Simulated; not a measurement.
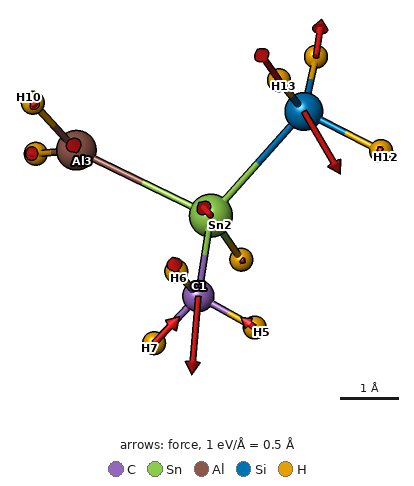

Starting geometry of CH₉AlSiSn (coarse preliminary run) with the computed forces as red arrows. Style: ball-and-stick. Shown at a tilt.

The start comes from a force field.

The calculation used RKS PBE-D4/def2-SVP. (force threshold 0.03 eV/Å; at most 200 steps)

What follows when this structure is relaxed?

Answer. It isn't relaxed: the largest force vector, on the C atom, is 2.80 eV/Å. The final displacements have little in common with the starting forces (cosine between the two patterns 0.15). The atom that moves furthest after the best rigid fit is an H atom (0.70 Å). Largest moves by element: H 0.70 Å, Al 0.14 Å, Sn 0.12 Å, Si 0.12 Å, C 0.11 Å. Near-neighbour distances that change, for instance: H–Si 1.398 → 1.508 Å, H–Si 1.419 → 1.507 Å, C–Sn 2.102 → 2.190 Å, Si–Sn 2.516 → 2.599 Å. Bond angles that change, for instance: H–Si–H 115.2° → 107.8°, Si–Sn–H 111.4° → 106.0°, C–Sn–Al 108.8° → 113.6°. Among other motions, groups turn about Al–Sn by about 30°. After 14 accepted moves (15 points after the start) the energy has fallen by 10.2 kcal/mol. Largest force component: 2.5 eV/Å at the start, 0.013 eV/Å at the end. The line search rejected the trial step at point 14 of the run, counted from 0. The forces were under the threshold at step 4 (counted from 0), but the run went on from there.

A run of the calculation behind this (13 atoms in its input) took 17 s on 4 threads of Intel Xeon Platinum 8488C. Command: `dft run in.yaml --threads 4 --pin off --events-out ev --progress --plain --max-ram 10444MiB`. The host was shared, so the time is rough. The program was a development build.
